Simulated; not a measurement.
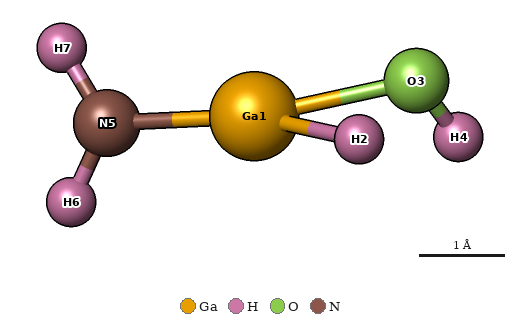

**Figure 1.** The structure as given in the input (ball-and-stick view, seen at a tilt; atoms are numbered from 1 in the order of the input). Sticks mark near contacts.

# Geometry relaxation, with input and output: GaNH4O

GaNH4O, computed with RKS PBE-D4/def2-SVP.

The input holds or restrains some coordinates. It belongs to a series of runs on one base structure; here: pulled along the bonds that form and break, towards end B. Figures and captions count atoms from 1; the log counts them from 0 in places.

Input:
```yaml
crystal:
  periodic: [false, false, false]
  atoms:
    - { symbol: Ga, position_ang: [0.0, 0.0, 0.0] }
    - { symbol: H, position_ang: [1.0752, 0.0, 1.406] }
    - { symbol: O, position_ang: [1.9596, 0.0, 0.3462] }
    - { symbol: H, position_ang: [2.2595, -0.9519, 0.1913] }
    - { symbol: "N", position_ang: [-1.6714, 0.0, -0.965] }
    - { symbol: H, position_ang: [-2.3403, -0.8164, -0.8664] }
    - { symbol: H, position_ang: [-1.9204, 0.8164, -1.5936] }
basis:
  gaussian: { orbitals: def2-SVP }
hamiltonian:
  xc: pbe
  dispersion: d4
relax:
  f_tol: 0.15
  max_steps: 25
  restrain:
    - { distance: [1, 2], at: 1.01, k: 30.0 }
    - { distance: [0, 1], at: 2.77, k: 30.0 }
    - { distance: [0, 2], at: 2.99, k: 30.0 }
```

Hardware: 1 thread of Arm Neoverse V1, 24 GiB of memory available, shared host.

Command:
```bash
dft run input.yaml --threads 1 --pin off --max-ram 2048MiB --backend cpu --events-out ev --progress --plain --runs-dir out
```

What the program printed:
```
The last accepted step is kept in [file] (removed where the run ends without a failure and the disk answers)
Engine: dft, aarch64-unknown-linux-gnu
Functional definition: PBE
  parameter kappa = 0.804
  parameter beta = 0.06672455060314922
  exchange = pbe_x(kappa = kappa, mu = beta*pi^2/3)
  correlation = pbe_c(beta = beta)
902 factors; their error is unknown
mean field evaluation 1: about -55941.5624 eV, gradient 8.8e1 eV
mean field evaluation 2: about -55830.5052 eV, gradient 2.0e2 eV
mean field evaluation 4: about -55952.8035 eV, gradient 4.1e1 eV
mean field evaluation 8: about -55956.5798 eV, gradient 3.1e-1 eV
mean field evaluation 16: about -55956.5381 eV, gradient 1.1e-4 eV
mean field -55956.53808138 eV, -2056.3648457869 hartree, gradient 3.4e-5 eV, S^2 0.000000; 0 other end points of the search recorded, 0 dependent functions left out
the calculation of the forces begins
reference -55956.53811836 eV, -2056.3648471460 hartree; 25, 25 occupied and 55, 55 virtual orbitals, 902 factors
relax step   1: F+E_penalty+E_count = -55956.62604912 eV  Δ(F+E_penalty+E_count) = +0.000e0 eV  max|allowed force component| = 2.385e0 eV/Å  E_restraint = 32.05896383 eV  max|allowed force component, restraints' pulls added| = 5.015e1 eV/Å  Δτ_max = 0.0000 Å  (28 SCF iters, accepted)
  distance H 1 - O 2 = 1.3803 Å
  distance Ga 0 - H 1 = 1.7700 Å
  distance Ga 0 - O 2 = 1.9899 Å
these checks for a lower state are left out or cut short: starts, cluster_reference, orbital_swaps, neighbouring_geometries, increment
902 factors; their error is unknown
mean field -55956.57395992 eV, -2056.3661642988 hartree, gradient 1.9e-5 eV, S^2 0.000000; 0 other end points of the search recorded, 0 dependent functions left out
[... from here on the field's lines of each further geometry are left out, up to the last ...]
relax step   2: F+E_penalty+E_count = -55956.66810579 eV  Δ(F+E_penalty+E_count) = -4.206e-2 eV  max|allowed force component| = 2.854e0 eV/Å  E_restraint = 17.48513365 eV  max|allowed force component, restraints' pulls added| = 3.425e1 eV/Å  Δτ_max = 0.1909 Å  (35 SCF iters, accepted)
relax step   3: F+E_penalty+E_count = -55956.44172386 eV  Δ(F+E_penalty+E_count) = +2.264e-1 eV  max|allowed force component| = 7.266e0 eV/Å  E_restraint = 6.28754872 eV  max|allowed force component, restraints' pulls added| = 1.578e1 eV/Å  Δτ_max = 0.1939 Å  (35 SCF iters, accepted)
relax step   4: F+E_penalty+E_count = -55957.14994434 eV  Δ(F+E_penalty+E_count) = -7.082e-1 eV  max|allowed force component| = 7.901e0 eV/Å  E_restraint = 1.13834251 eV  max|allowed force component, restraints' pulls added| = 6.411e0 eV/Å  Δτ_max = 0.1949 Å  (34 SCF iters, accepted)
relax step   5: F+E_penalty+E_count = -55958.34673990 eV  Δ(F+E_penalty+E_count) = -1.197e0 eV  max|allowed force component| = 2.772e0 eV/Å  E_restraint = 0.03594088 eV  max|allowed force component, restraints' pulls added| = 1.778e0 eV/Å  Δτ_max = 0.1948 Å  (33 SCF iters, accepted)
relax step   6: F+E_penalty+E_count = -55958.79130227 eV  Δ(F+E_penalty+E_count) = -4.446e-1 eV  max|allowed force component| = 8.640e-1 eV/Å  E_restraint = 0.01651384 eV  max|allowed force component, restraints' pulls added| = 1.325e0 eV/Å  Δτ_max = 0.1941 Å  (34 SCF iters, accepted)
relax step   7: F+E_penalty+E_count = -55958.94760305 eV  Δ(F+E_penalty+E_count) = -1.563e-1 eV  max|allowed force component| = 8.536e-1 eV/Å  E_restraint = 0.01982252 eV  max|allowed force component, restraints' pulls added| = 1.180e0 eV/Å  Δτ_max = 0.1999 Å  (34 SCF iters, accepted)
relax step   8: F+E_penalty+E_count = -55959.02560115 eV  Δ(F+E_penalty+E_count) = -7.800e-2 eV  max|allowed force component| = 5.904e-1 eV/Å  E_restraint = 0.01029852 eV  max|allowed force component, restraints' pulls added| = 6.828e-1 eV/Å  Δτ_max = 0.1997 Å  (33 SCF iters, accepted)
relax step   9: F+E_penalty+E_count = -55959.07806460 eV  Δ(F+E_penalty+E_count) = -5.246e-2 eV  max|allowed force component| = 5.188e-1 eV/Å  E_restraint = 0.00681765 eV  max|allowed force component, restraints' pulls added| = 4.240e-1 eV/Å  Δτ_max = 0.2000 Å  (34 SCF iters, accepted)
relax step  10: F+E_penalty+E_count = -55959.09853660 eV  Δ(F+E_penalty+E_count) = -2.047e-2 eV  max|allowed force component| = 5.441e-1 eV/Å  E_restraint = 0.00530756 eV  max|allowed force component, restraints' pulls added| = 2.981e-1 eV/Å  Δτ_max = 0.1900 Å  (33 SCF iters, accepted)
relax step  11: F+E_penalty+E_count = -55959.12280813 eV  Δ(F+E_penalty+E_count) = -2.427e-2 eV  max|allowed force component| = 5.093e-1 eV/Å  E_restraint = 0.00552110 eV  max|allowed force component, restraints' pulls added| = 2.102e-1 eV/Å  Δτ_max = 0.1683 Å  (33 SCF iters, accepted)
relax step  12: F+E_penalty+E_count = -55959.09299895 eV  Δ(F+E_penalty+E_count) = +2.981e-2 eV  max|allowed force component| = 1.597e0 eV/Å  E_restraint = 0.00801814 eV  max|allowed force component, restraints' pulls added| = 1.605e0 eV/Å  Δτ_max = 0.1905 Å  (33 SCF iters, rejected (line search))
relax step  13: F+E_penalty+E_count = -55959.14308377 eV  Δ(F+E_penalty+E_count) = -2.028e-2 eV  max|allowed force component| = 5.262e-1 eV/Å  E_restraint = 0.00545567 eV  max|allowed force component, restraints' pulls added| = 2.497e-1 eV/Å  Δτ_max = 0.0951 Å  (27 SCF iters, accepted)
relax step  14: F+E_penalty+E_count = -55959.15436497 eV  Δ(F+E_penalty+E_count) = -1.128e-2 eV  max|allowed force component| = 5.371e-1 eV/Å  E_restraint = 0.00539654 eV  max|allowed force component, restraints' pulls added| = 1.368e-1 eV/Å  Δτ_max = 0.1000 Å  (27 SCF iters, accepted)
relax step  15: F+E_penalty+E_count = -55959.16182327 eV  Δ(F+E_penalty+E_count) = -7.458e-3 eV  max|allowed force component| = 6.390e-1 eV/Å  E_restraint = 0.00697215 eV  max|allowed force component, restraints' pulls added| = 4.973e-1 eV/Å  Δτ_max = 0.1463 Å  (28 SCF iters, accepted)
relax step  16: F+E_penalty+E_count = -55959.16894928 eV  Δ(F+E_penalty+E_count) = -7.126e-3 eV  max|allowed force component| = 5.764e-1 eV/Å  E_restraint = 0.00635942 eV  max|allowed force component, restraints' pulls added| = 2.950e-1 eV/Å  Δτ_max = 0.1046 Å  (28 SCF iters, accepted)
the calculation of the forces begins
reference -55959.07341579 eV, -2056.4580176080 hartree; 25, 25 occupied and 55, 55 virtual orbitals, 902 factors
relax step  17: F+E_penalty+E_count = -55959.17248855 eV  Δ(F+E_penalty+E_count) = -3.539e-3 eV  max|allowed force component| = 5.636e-1 eV/Å  E_restraint = 0.00662705 eV  max|allowed force component, restraints' pulls added| = 4.627e-2 eV/Å  Δτ_max = 0.1096 Å  (27 SCF iters, accepted)
  distance H 1 - O 2 = 0.9912 Å
  distance Ga 0 - H 1 = 2.7725 Å
  distance Ga 0 - O 2 = 2.9809 Å
902 factors; their error is unknown
mean field evaluation 160: about -55959.0734 eV, gradient 1.2e-4 eV
```

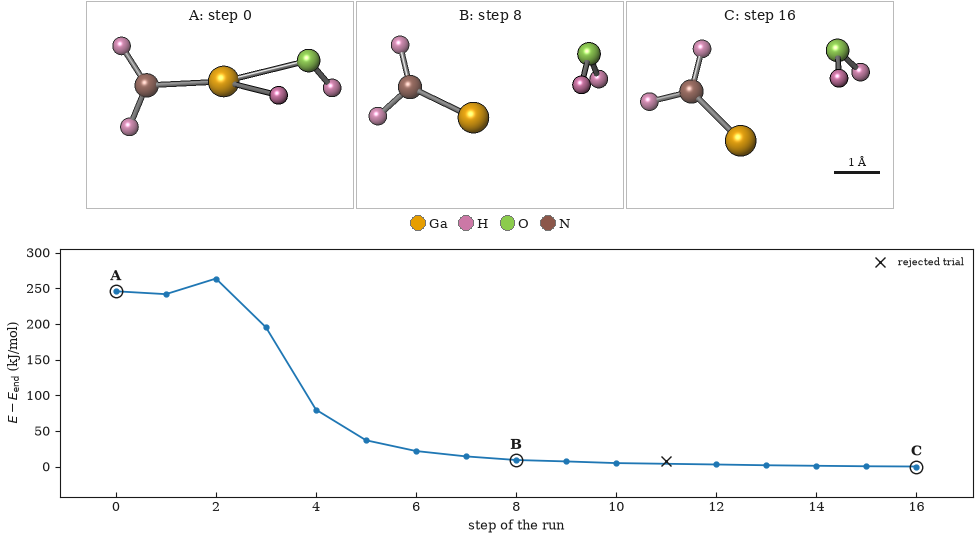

**Figure 2.** Frames of the restrained relaxation (ball-and-stick view, seen at a tilt) above the curves, on which the letters mark them (the first geometry is step 0 here and step 1 in the log).

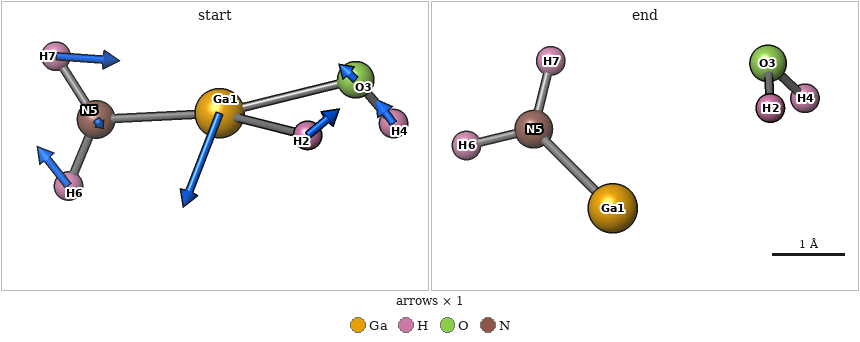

**Figure 3.** Before (left) and after (right) the restrained relaxation, at one scale (ball-and-stick view, seen at a tilt). The blue arrows give the displacements, at true length. Ga1 moves most after the best rigid fit: 1.44 Å. By element the largest moves are Ga 1.44 Å, H 0.92 Å, O 0.34 Å, N 0.17 Å. Among the contacts that change: Ga1–H2 1.770 → 2.772 Å, Ga1–O3 1.990 → 2.981 Å, H2–O3 1.380 → 0.991 Å, Ga1–N5 1.930 → 1.878 Å. New bonds form: H2–O3 (1.38 → 0.99 Å). Bonds break: Ga1–H2 (1.77 → 2.77 Å), Ga1–O3 (1.99 → 2.98 Å). Among the angles that change: H6–N5–H7 120.0° → 109.3°, Ga1–N5–H6 120.0° → 126.2°, Ga1–N5–H7 120.0° → 124.5°. Over 16 geometry steps the energy falls by 245.7 kJ/mol. Largest force component: 2.4 eV/Å at the start, 0.56 eV/Å at the end. The line search rejected the trial step at point 11 (counted from 0) and went back. (Atoms are counted from 1 in the order of the input.)

```
mean field -55959.07338092 eV, -2056.4580163266 hartree, gradient 2.6e-5 eV, S^2 0.000000; 1 other end points of the search recorded, 0 dependent functions left out
the calculation of the forces begins
reference -55959.07341579 eV, -2056.4580176080 hartree; 25, 25 occupied and 55, 55 virtual orbitals, 902 factors
Total energy: -55959.17252342 eV, -2056.4616597461 hartree
Atom 0 at    -0.940831    -0.854133     0.696602 Å, force     0.195578     0.075605    -0.038858 eV/Å
Atom 1 at     1.613950     0.081749     1.229306 Å, force     0.166707     0.120540    -0.521416 eV/Å
Atom 2 at     1.797786     0.242501     0.268647 Å, force    -0.371545    -0.202098     0.563592 eV/Å
Atom 3 at     2.117675    -0.635793    -0.017507 Å, force     0.004992    -0.001591     0.002386 eV/Å
Atom 4 at    -1.604220    -0.101222    -0.890825 Å, force     0.007231     0.024528    -0.046271 eV/Å
Atom 5 at    -2.568753    -0.167189    -1.235359 Å, force    -0.004960    -0.012607     0.004543 eV/Å
Atom 6 at    -1.053407     0.482189    -1.532364 Å, force     0.001997    -0.004378     0.036026 eV/Å
Dipole moment:     0.106039    -0.105825    -0.103156 e Å
```

Trajectory as extended XYZ (Å, eV, eV/Å), 15 of the 17 frames kept, from step=1 to step=17:
```
7
Properties=species:S:1:pos:R:3:forces:R:3 step=1 energy=-55956.62605
Ga    0.0000    0.0000    0.0000   -2.3851  -0.0647   0.8432
H     1.0752    0.0000    1.4060    0.2452  -0.2317  -0.7201
O     1.9596    0.0000    0.3462    1.2245  -0.6122  -0.2323
H     2.2595   -0.9519    0.1913   -0.0484   0.7307   0.3105
N    -1.6714    0.0000   -0.9650    0.4341   0.3379  -0.2667
H    -2.3403   -0.8164   -0.8664    0.6515   1.2626  -0.4235
H    -1.9204    0.8164   -1.5936   -0.1219  -1.4227   0.4888
7
Properties=species:S:1:pos:R:3:forces:R:3 step=2 energy=-55956.66811
Ga   -0.1658    0.0003   -0.0945    1.4194  -0.1714   2.6350
H     1.1872   -0.0015    1.4539    1.6830  -0.4577  -2.8539
O     2.0297   -0.0006    0.4066   -0.5159  -0.0209   1.6678
H     2.2618   -0.9512    0.1929   -0.2076   0.4320   0.6088
N    -1.6879    0.0013   -0.9774   -2.0320   0.2426  -1.6583
H    -2.3396   -0.8113   -0.8694    0.1533   0.9477  -0.5027
H    -1.9232    0.8110   -1.5938   -0.5003  -0.9723   0.1033
7
Properties=species:S:1:pos:R:3:forces:R:3 step=3 energy=-55956.44172
Ga   -0.3395   -0.0017   -0.1805    7.2658  -0.3162   5.4864
H     1.3396   -0.0080    1.4586    2.7503  -0.6244  -3.9045
O     2.1099    0.0017    0.5156   -1.1714  -0.2294   2.8070
H     2.2569   -0.9470    0.2018   -0.5802   0.9054   0.9815
N    -1.7251    0.0024   -1.0028   -6.6727   0.1582  -4.2915
H    -2.3461   -0.8068   -0.8758   -0.5935   0.4417  -0.6105
H    -1.9335    0.8075   -1.5984   -0.9983  -0.3353  -0.4684
7
Properties=species:S:1:pos:R:3:forces:R:3 step=4 energy=-55957.14994
Ga   -0.4451   -0.0084   -0.2160    7.9006  -0.3738   5.5242
H     1.5335   -0.0230    1.4449    1.4705  -0.5731  -2.2497
O     2.2078   -0.0029    0.6486   -0.2152  -0.6924   1.1284
H     2.2401   -0.9250    0.2261   -0.5441   1.3596   1.1689
N    -1.8123    0.0028   -1.0598   -5.7818   0.1322  -3.8087
H    -2.3868   -0.8070   -0.8995   -1.4015  -0.2085  -0.6798
H    -1.9750    0.8117   -1.6257   -1.4283   0.3561  -1.0833
7
Properties=species:S:1:pos:R:3:forces:R:3 step=6 energy=-55958.79130
Ga   -0.5019   -0.1156    0.0124    0.2676  -0.2227   0.5269
H     1.8357   -0.0216    1.5092    0.4773  -0.1238  -0.8640
O     2.4341   -0.0086    0.7111   -0.1489   0.1715   0.6712
H     2.2052   -0.8490    0.2683   -0.0981   0.0191   0.1640
N    -1.9192   -0.0156   -1.1788    0.6410  -0.2010   0.4673
H    -2.6159   -0.7644   -1.0672   -0.3684   0.5706  -0.5832
H    -2.0758    0.8229   -1.7365   -0.7704  -0.2138  -0.3823
7
Properties=species:S:1:pos:R:3:forces:R:3 step=7 energy=-55958.94760
Ga   -0.5744   -0.1579    0.1939   -0.1238  -0.1535   0.2254
H     1.8803   -0.0524    1.5025    0.4417   0.0637  -0.8536
O     2.4050    0.0396    0.6574   -0.3295  -0.1613   0.6552
H     2.2499   -0.8386    0.2484    0.0119   0.1605   0.1307
N    -1.9378    0.0238   -1.0886   -0.0876  -0.0536  -0.1709
H    -2.6575   -0.7255   -1.1781    0.3101   0.6411  -0.1849
H    -2.0033    0.7591   -1.8171   -0.2229  -0.4969   0.1981
7
Properties=species:S:1:pos:R:3:forces:R:3 step=8 energy=-55959.02560
Ga   -0.6234   -0.3268    0.2886   -0.0885  -0.1130   0.1438
H     1.8729   -0.0435    1.4779    0.2852   0.1182  -0.5904
O     2.3366    0.0959    0.6111   -0.2891  -0.0894   0.5018
H     2.2344   -0.7931    0.2158    0.0373   0.0223   0.0153
N    -1.8767    0.0100   -1.0744   -0.0862  -0.0131  -0.1426
H    -2.7058   -0.5998   -1.1668    0.1440   0.1762  -0.0167
H    -1.8757    0.7055   -1.8337   -0.0028  -0.1011   0.0890
7
Properties=species:S:1:pos:R:3:forces:R:3 step=9 energy=-55959.07807
Ga   -0.7027   -0.4736    0.3988   -0.0125  -0.0397   0.0586
H     1.8354   -0.0271    1.4334    0.2243   0.1481  -0.5188
O     2.2272    0.1473    0.5393   -0.3395  -0.2013   0.4448
H     2.2389   -0.7623    0.1761    0.0440   0.0755   0.0057
N    -1.8145   -0.0060   -1.0492   -0.1365  -0.0771  -0.0725
H    -2.7174   -0.4969   -1.1605    0.1763   0.1384   0.0014
H    -1.7047    0.6665   -1.8193    0.0440  -0.0438   0.0808
7
Properties=species:S:1:pos:R:3:forces:R:3 step=10 energy=-55959.09854
Ga   -0.7614   -0.5452    0.4555   -0.0488  -0.1201   0.1222
H     1.7914   -0.0068    1.3866    0.1837   0.0989  -0.5441
O     2.1435    0.1677    0.4766   -0.2625  -0.0674   0.4614
H     2.3606   -0.7377    0.1789   -0.0273  -0.0027   0.0077
N    -1.8372   -0.0663   -1.0153    0.2981   0.2122  -0.0995
H    -2.7895   -0.3719   -1.2295   -0.1543  -0.1052   0.0572
H    -1.5451    0.6083   -1.7342    0.0112  -0.0158  -0.0048
7
Properties=species:S:1:pos:R:3:forces:R:3 step=11 energy=-55959.12281
Ga   -0.7544   -0.7124    0.4380   -0.0495   0.0114  -0.0178
H     1.7483    0.0166    1.3753    0.1979   0.1134  -0.5093
O     2.0928    0.2076    0.4660   -0.3419  -0.1328   0.4333
H     2.2994   -0.6946    0.1506    0.0111   0.0057   0.0180
N    -1.7911   -0.0507   -0.9970    0.1960  -0.0249   0.0742
H    -2.7893   -0.2410   -1.1407   -0.0204  -0.0207   0.0201
H    -1.4434    0.5225   -1.7737    0.0067   0.0479  -0.0185
7
Properties=species:S:1:pos:R:3:forces:R:3 step=12 energy=-55959.09300 accepted=F
Ga   -0.8413   -0.8622    0.5174   -0.0027   0.1243  -0.2255
H     1.6615    0.0867    1.2897    0.1830   0.1744  -0.5991
O     1.9484    0.2183    0.3467    0.2781  -1.5967   0.4032
H     2.3738   -0.6865    0.1721   -0.6635   1.3770   0.1833
N    -1.7225   -0.1268   -0.9964   -0.5421   0.3686  -0.2699
H    -2.7664   -0.1184   -1.1356    1.0011  -0.0423   0.1209
H    -1.2913    0.5370   -1.6753   -0.2539  -0.4053   0.3870
7
Properties=species:S:1:pos:R:3:forces:R:3 step=14 energy=-55959.15437
Ga   -0.8416   -0.7687    0.5588    0.0795   0.0602  -0.0779
H     1.6926    0.0701    1.2978    0.1971   0.1039  -0.5371
O     1.9741    0.2000    0.3557   -0.3606  -0.2020   0.5294
H     2.2585   -0.7064    0.1188   -0.0258   0.0625   0.0006
N    -1.7164   -0.0601   -0.9557    0.1368  -0.0297   0.0931
H    -2.6874   -0.2718   -1.2096   -0.0450  -0.0013  -0.0068
H    -1.3177    0.5850   -1.6472    0.0181   0.0064  -0.0011
7
Properties=species:S:1:pos:R:3:forces:R:3 step=15 energy=-55959.16182
Ga   -0.8814   -0.8657    0.6142    0.1046   0.1641  -0.2167
H     1.6461    0.1065    1.2566    0.2147   0.1000  -0.5950
O     1.8880    0.2203    0.3003   -0.4393  -0.1267   0.6390
H     2.1751   -0.6839    0.0682    0.0259  -0.0454  -0.0163
N    -1.6438   -0.0861   -0.9320   -0.1895  -0.0666   0.0483
H    -2.6355   -0.2059   -1.2021    0.3180   0.0500   0.0575
H    -1.1864    0.5630   -1.5866   -0.0345  -0.0754   0.0831
7
Properties=species:S:1:pos:R:3:forces:R:3 step=16 energy=-55959.16895
Ga   -0.9346   -0.8092    0.6843    0.1870   0.0734  -0.0670
H     1.6391    0.0720    1.2399    0.1726   0.1004  -0.5037
O     1.8406    0.2207    0.2815   -0.4036  -0.0575   0.5764
H     2.1560   -0.6609    0.0089    0.0237  -0.1047  -0.0296
N    -1.6286   -0.0839   -0.9061   -0.0316  -0.0363   0.0199
H    -2.5802   -0.2511   -1.2584    0.0818   0.0511  -0.0019
H    -1.1300    0.5606   -1.5314   -0.0298  -0.0264   0.0059
7
Properties=species:S:1:pos:R:3:forces:R:3 step=17 energy=-55959.17249
Ga   -0.9408   -0.8541    0.6966    0.1956   0.0756  -0.0389
H     1.6139    0.0817    1.2293    0.1667   0.1205  -0.5214
O     1.7978    0.2425    0.2686   -0.3715  -0.2021   0.5636
H     2.1177   -0.6358   -0.0175    0.0050  -0.0016   0.0024
N    -1.6042   -0.1012   -0.8908    0.0072   0.0245  -0.0463
H    -2.5688   -0.1672   -1.2354   -0.0050  -0.0126   0.0045
H    -1.0534    0.4822   -1.5324    0.0020  -0.0044   0.0360
```

Summary:

- outcome: converged under the restraints of the input
- total energy: −55959.1725 eV
- mean-field energy: −55959.0734 eV
- largest force (length of the vector) at the end, held atoms and coordinates included: 0.705 eV/Å
- wall time: 36 s
- peak memory: 0.12 GiB
